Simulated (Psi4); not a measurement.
## SiClOF₂: single-point calculation

- system: SiClOF₂, multiplicity 2, SMILES [O][Si](F)(F)Cl
- method: BP86/def2-SVP, UKS (Psi4 1.11)

The geometry comes from this level: PBE0-D4/def2-TZVP.

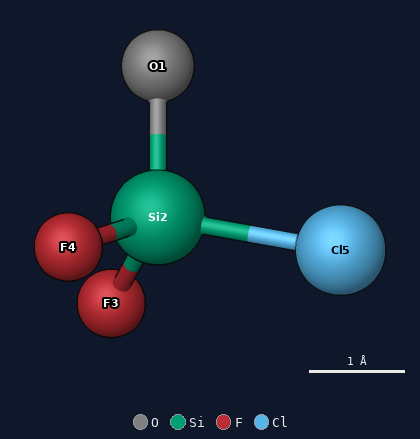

Figure 1. The structure (ball-and-stick view, seen at a tilt; atoms are numbered from 1 in the order of the input). Bond lengths as drawn: Cl–Si 2.01 Å, F–Si 1.57 Å and O–Si 1.64 Å.

**Input (calc.in)**
```
memory 1600 MB

molecule geom {
  0 2
  O     -0.173100     0.048700     1.622400
  Si     0.071000    -0.092200     0.005600
  F     -0.374600    -1.493300    -0.542700
  F      1.581700     0.074400    -0.383900
  Cl    -1.055100     1.388700    -0.742800
  symmetry c1
}

set globals {
  basis     def2-SVP
  reference uks
}

e = energy("bp86")
```

Launch command:
```bash
psi4 -n 1 calc.in calc.out
```

**Log**
```
Psi4 1.11 release

   => Loading Basis Set <=

    Name: DEF2-SVP
    Role: ORBITAL
    Keyword: BASIS

         ---------------------------------------------------------
                                   SCF
                              UKS Reference
                        1 Threads,   1525 MiB Core
         ---------------------------------------------------------

  ==> Geometry <==

    Molecular point group: c1
    Full point group: C1

    Geometry (in Angstrom), charge = 0, multiplicity = 2:

       Center              X                  Y                   Z               Mass
    ------------   -----------------  -----------------  -----------------  -----------------
         O           -0.047006814124    -0.120654494153     1.771812838920    15.994914619570
         SI           0.197093185876    -0.261554494153     0.155012838920    27.976926534650
         F           -0.248506814124    -1.662654494153    -0.393287161080    18.998403162730
         F            1.707793185876    -0.094954494153    -0.234487161080    18.998403162730
         CL          -0.929006814124     1.219345505847    -0.593387161080    34.968852682000

  Running in c1 symmetry.

  Rotational constants: A =      0.13944  B =      0.08390  C =      0.08347 [cm^-1]
  Rotational constants: A =   4180.15864  B =   2515.11480  C =   2502.41948 [MHz]
  Nuclear repulsion =  309.297036644550076

  Charge       = 0
  Multiplicity = 2
  Electrons    = 57
  Nalpha       = 29
  Nbeta        = 28

  ==> Algorithm <==

  SCF Algorithm Type is DF.
  DIIS enabled.
  MOM disabled.
  Fractional occupation disabled.
  Guess Type is SAD.
  Energy threshold   = 1.00e-06
  Density threshold  = 1.00e-06
  Integral threshold = 1.00e-12

  ==> Primary Basis <==

  Basis Set: DEF2-SVP
    Blend: DEF2-SVP
    Number of shells: 34
    Number of basis functions: 78
    Number of Cartesian functions: 83
    Spherical Harmonics?: true
    Max angular momentum: 2

  ==> DFT Potential <==

   => LibXC <=

    Version 7.1.2

   => Composite Functional: BP86 <=

    BP86 GGA Exchange-Correlation Functional

    Deriv               =              1
    GGA                 =           TRUE
    Meta                =          FALSE

    Exchange Hybrid     =          FALSE
    MP2 Hybrid          =          FALSE

   => Exchange Functionals <=

    1.0000     XC_GGA_X_B88

   => Correlation Functionals <=

    1.0000     XC_GGA_C_P86

   => LibXC Density Thresholds  <==

    XC_GGA_C_P86:  1.00E-15
    XC_GGA_X_B88:  1.00E-15

   => Molecular Quadrature <=

    Radial Scheme          =       TREUTLER
    Pruning Scheme         =           NONE
    Nuclear Scheme         =       TREUTLER

    Blocking Scheme        =         OCTREE
    BS radius alpha        =              1
    Pruning alpha          =              1
    Radial Points          =             75
    Spherical Points       =            302
    Total Points           =         107438
    Total Blocks           =            882
    Max Points             =            254
    Max Functions          =             75
    Weights Tolerance      =       1.00E-15

   => Loading Basis Set <=

    Name: (DEF2-SVP AUX)
    Role: JKFIT
    Keyword: DF_BASIS_SCF

  ==> Integral Setup <==

  DFHelper Memory: AOs need 0.025 GiB; user supplied 0.937 GiB.
  SCF_SUBTYPE=INCORE selected. In-core MEM_DF algorithm will be used.
  Using in-core AOs.

  ==> MemDFJK: Density-Fitted J/K Matrices <==

    J tasked:                   Yes
    K tasked:                    No
    wK tasked:                   No
    Memory [MiB]:               959
    Algorithm:                 Core
    Schwarz Cutoff:           1E-12
    Mask sparsity (%):       2.1696
    Fitting Condition:        1E-10

   => Auxiliary Basis Set <=

  Basis Set: (DEF2-SVP AUX)
    Blend: DEF2-UNIVERSAL-JKFIT
    Number of shells: 151
    Number of basis functions: 487
    Number of Cartesian functions: 589
    Spherical Harmonics?: true
    Max angular momentum: 4

  Cached 100.0% of DFT collocation blocks in 0.181 [GiB].

  Minimum eigenvalue in the overlap matrix is 2.2532713381E-02.
  Reciprocal condition number of the overlap matrix is 6.4243423869E-03.
    Using symmetric orthogonalization.

  ==> Pre-Iterations <==

  SCF Guess: Superposition of Atomic Densities via on-the-fly atomic UHF (no occupation information).

   -------------------------
    Irrep   Nso     Nmo
   -------------------------
     A         78      78
   -------------------------
    Total      78      78
   -------------------------

  ==> Iterations <==

                           Total Energy        Delta E     RMS |[F,P]|

   @DF-UKS iter SAD: -1024.04836157655109   -1.02405e+03   0.00000e+00
   @DF-UKS iter   1: -1023.79245116503034    2.55910e-01   1.29082e-02 ADIIS/DIIS
   @DF-UKS iter   2: -1016.29984842326462    7.49260e+00   3.72219e-02 ADIIS/DIIS
   @DF-UKS iter   3: -1024.04933187297138   -7.74948e+00   1.06341e-02 ADIIS/DIIS
   @DF-UKS iter   4: -1024.18683521965932   -1.37503e-01   7.27579e-03 ADIIS/DIIS
   @DF-UKS iter   5: -1024.31202400508937   -1.25189e-01   1.79464e-03 ADIIS/DIIS
   @DF-UKS iter   6: -1024.32320879916506   -1.11848e-02   3.77749e-04 ADIIS/DIIS
   @DF-UKS iter   7: -1024.32356262859480   -3.53829e-04   1.49614e-04 ADIIS/DIIS
   @DF-UKS iter   8: -1024.32363427815085   -7.16496e-05   1.93980e-05 DIIS
   @DF-UKS iter   9: -1024.32364294632293   -8.66817e-06   2.28515e-05 DIIS
   @DF-UKS iter  10: -1024.32364720629471   -4.25997e-06   2.44139e-05 DIIS
   @DF-UKS iter  11: -1024.32363220108459    1.50052e-05   1.55219e-05 DIIS
   @DF-UKS iter  12: -1024.32363073985789    1.46123e-06   3.05338e-06 DIIS
   @DF-UKS iter  13: -1024.32363075387616   -1.40183e-08   2.26231e-06 DIIS
   @DF-UKS iter  14: -1024.32363076605543   -1.21793e-08   5.98336e-07 DIIS
  Energy and wave function converged.

  ==> Post-Iterations <==

   Electrons on quadrature grid:
      Nalpha   =   29.0000051377 ; deviation = 5.138e-06
      Nbeta    =   28.0000020074 ; deviation = 2.007e-06
      Ntotal   =   57.0000071450 ; deviation = 7.145e-06

   @Spin Contamination Metric:   1.777901628E-03
   @S^2 Expected:                7.500000000E-01
   @S^2 Observed:                7.517779016E-01
   @S   Expected:                5.000000000E-01
   @S   Observed:                5.000000000E-01

    Orbital Energies [Eh]
    ---------------------

    Alpha Occupied:

       1A   -100.730676     2A    -65.589365     3A    -24.324918
       4A    -24.324846     5A    -18.861022     6A     -9.217362
       7A     -7.044736     8A     -7.039285     9A     -7.037206
      10A     -5.192130    11A     -3.608226    12A     -3.606953
      13A     -3.605994    14A     -1.127761    15A     -1.105659
      16A     -0.924178    17A     -0.792748    18A     -0.530813
      19A     -0.476437    20A     -0.455278    21A     -0.444329
      22A     -0.415346    23A     -0.407603    24A     -0.402542
      25A     -0.376554    26A     -0.369982    27A     -0.344196
      28A     -0.327445    29A     -0.300482

    Alpha Virtual:

      30A     -0.010191    31A      0.044306    32A      0.058692
      33A      0.083448    34A      0.144171    35A      0.316059
      36A      0.338986    37A      0.343065    38A      0.394087
      39A      0.410832    40A      0.481117    41A      0.555449
      42A      0.647835    43A      0.648997    44A      0.710047
      45A      0.711955    46A      0.731959    47A      0.774884
      48A      0.856697    49A      0.862333    50A      0.879423
      51A      0.909560    52A      0.923298    53A      0.957744
      54A      1.057114    55A      1.101266    56A      1.116523
      57A      1.137720    58A      1.188255    59A      1.226667
      60A      1.348156    61A      1.367741    62A      1.560550
      63A      1.683057    64A      2.441357    65A      2.443013
      66A      2.519888    67A      2.580496    68A      2.884293
      69A      2.905199    70A      2.912739    71A      2.926999
      72A      2.929253    73A      2.981863    74A      3.045326
      75A      3.071767    76A      3.164102    77A      3.388906
      78A      3.475634

    Beta Occupied:

       1A   -100.730329     2A    -65.589478     3A    -24.324278
       4A    -24.324205     5A    -18.840819     6A     -9.217042
       7A     -7.044557     8A     -7.038300     9A     -7.037020
      10A     -5.192275    11A     -3.608338    12A     -3.607116
      13A     -3.606250    14A     -1.126460    15A     -1.104390
      16A     -0.876481    17A     -0.789578    18A     -0.528380
      19A     -0.472994    20A     -0.454142    21A     -0.439084
      22A     -0.408342    23A     -0.403369    24A     -0.396943
      25A     -0.357343    26A     -0.336362    27A     -0.327156
      28A     -0.287533

    Beta Virtual:

      29A     -0.278526    30A     -0.007155    31A      0.056825
      32A      0.063870    33A      0.085545    34A      0.146165
      35A      0.316887    36A      0.341160    37A      0.346035
      38A      0.404066    39A      0.411761    40A      0.482417
      41A      0.556925    42A      0.651765    43A      0.653813
      44A      0.714836    45A      0.719120    46A      0.735243
      47A      0.777245    48A      0.865187    49A      0.881031
      50A      0.889467    51A      0.935562    52A      0.951326
      53A      0.967522    54A      1.070728    55A      1.105474
      56A      1.117937    57A      1.146848    58A      1.189610
      59A      1.229496    60A      1.359200    61A      1.370543
      62A      1.564237    63A      1.684479    64A      2.510532
      65A      2.523443    66A      2.582569    67A      2.590374
      68A      2.894649    69A      2.906417    70A      2.914129
      71A      2.929331    72A      2.931122    73A      2.998359
      74A      3.050694    75A      3.077644    76A      3.166183
      77A      3.391690    78A      3.476857

    Final Occupation by Irrep:
              A
    DOCC [    28 ]
    SOCC [     1 ]
    NA   [    29 ]
    NB   [    28 ]

  @DF-UKS Final Energy: -1024.32363076605543

   => Energetics <=

    Nuclear Repulsion Energy =            309.2970366445500758
    One-Electron Energy =               -2033.6743228836053277
    Two-Electron Energy =                 778.8991737024523445
    DFT Exchange-Correlation Energy =     -78.8455182294526793
    Empirical Dispersion Energy =           0.0000000000000000
    VV10 Nonlocal Energy =                  0.0000000000000000
    Total Energy =                      -1024.3236307660554303

  UHF NO Occupations:
  HONO-2 :   27  A 1.9997667
  HONO-1 :   28  A 1.9996271
  HONO-0 :   29  A 1.0000000
  LUNO+0 :   30  A 0.0003729
  LUNO+1 :   31  A 0.0002333
  LUNO+2 :   32  A 0.0001662
  LUNO+3 :   33  A 0.0001088

Computation Completed

Properties will be evaluated at   0.000000,   0.000000,   0.000000 [a0]

Properties computed using the SCF density matrix

 Multipole Moments:

 ------------------------------------------------------------------------------------
     Multipole            Electronic (a.u.)      Nuclear  (a.u.)        Total (a.u.)
 ------------------------------------------------------------------------------------

 L = 1.  Multiply by 2.5417464519 to convert [e a0] to [Debye]
 Dipole X            :          0.4686105           -0.5221094           -0.0534990
 Dipole Y            :         -0.4456143            0.5355367            0.0899225
 Dipole Z            :         -1.3717026            1.1473129           -0.2243898
 Magnitude           :                                                    0.2475863

 ------------------------------------------------------------------------------------

	total time  =          5 seconds =       0.08 minutes

    Psi4 run time: 0:00:05.33
```

**Results in brief**

- outcome: converged
- total energy: −1024.323631 hartree
- basis functions: 78
- ⟨S²⟩: 0.752
- dipole moment: 0.63 D
- hardware: 1 thread of AMD EPYC (Zen 3), 32 GiB of memory available, shared host
- wall time: 6.6 s
- peak memory: 0.41 GiB
